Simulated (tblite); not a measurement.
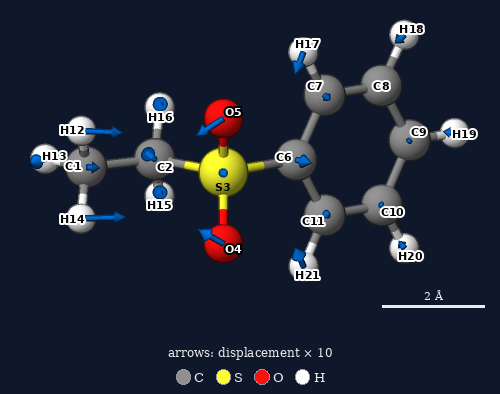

A relaxation of C8H10O2S. The starting structure is drawn; blue arrows show the displacements, magnified 10 times. The two geometries are superimposed by the best rigid fit.

A ball-and-stick model, seen at a tilt.

Computed with tblite 0.8.0, GFN2-xTB geometry optimisation, gas phase. 

**Describe the change and its energy.**

The largest move after the best rigid fit is that of H14, 0.091 Å. By element the largest moves are H 0.091 Å, O 0.066 Å, C 0.059 Å, S 0.017 Å. Near-neighbour distances that change, for instance: C2–S3 1.786 → 1.828 Å, C1–C2 1.530 → 1.512 Å, S3–O4 1.456 → 1.438 Å, C11–H21 1.096 → 1.079 Å. Bond angles that change, for instance: O4–S3–O5 121.5° → 118.0°, C1–C2–S3 110.8° → 107.6°, C1–C2–H16 109.8° → 112.6°. The energy falls by 10.9 kJ/mol in 26 geometry steps. Cost: 0.43 s on 1 thread of Intel(R) Xeon(R) Platinum 8259CL CPU @ 2.50GHz, on a shared host.
